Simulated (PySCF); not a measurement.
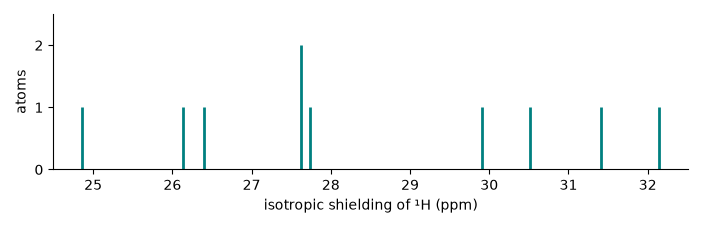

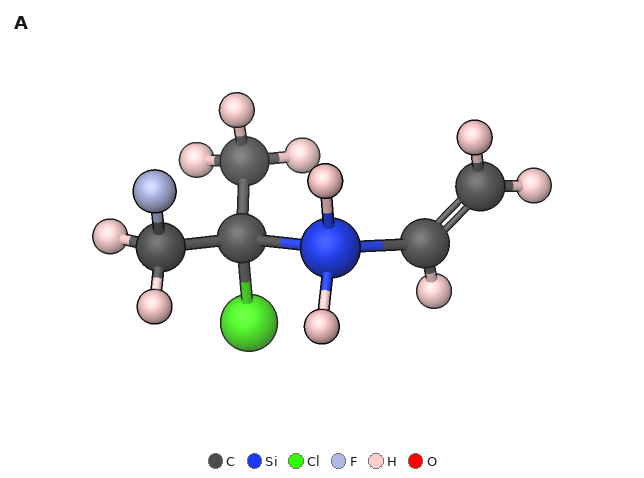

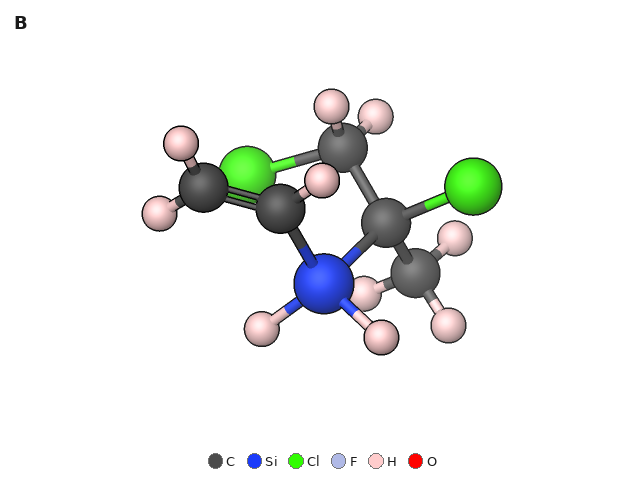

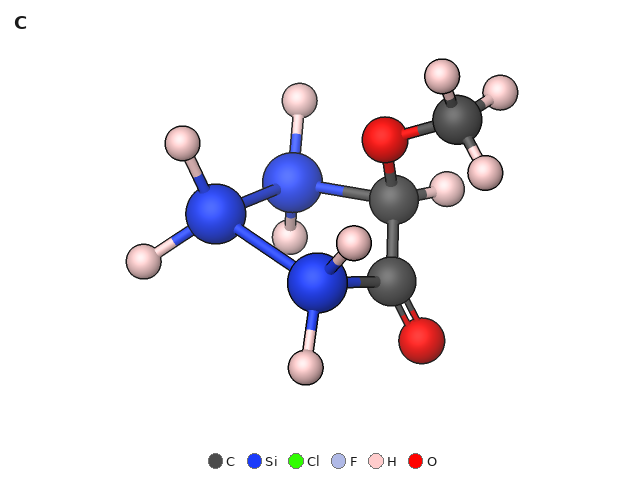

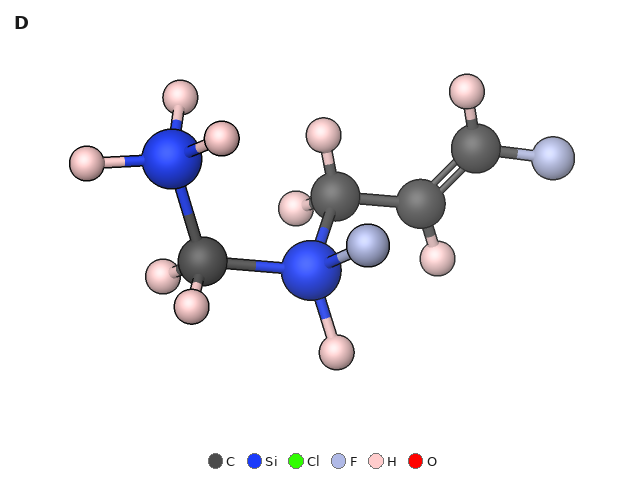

The sticks are computed shieldings of one of the molecules, for one fixed geometry (GFN2-xTB) with near-equal lines merged to their mean. Low shielding means a high chemical shift. Method: GIAO PBE0/pcSseg-1 NMR shielding, non-relativistic, gas phase (PySCF 2.14.0).

Question: Which molecule gives this pattern?

Answer: D, `F/C=C/C[Si@@H](F)C[SiH3]`. Its 10 H atoms give lines at 24.86, 26.14, 26.40, 27.62 (2 atoms), 27.73, 29.90, 30.51, 31.41, 32.14 ppm.

The geometry is semi-empirical. Around Si such bond lengths and angles can be off by a tenth of an ångström or more and by several degrees, and values that hang on the shape move with them.

Timing: 4 timed runs behind this (PBE0/pcSseg-1 NMR shielding; inputs of 18 atoms) took 31 to 41 s of wall time each, on one thread of Arm Neoverse V1 or Arm Neoverse V2. The hosts were shared with other jobs, which can slow a run.
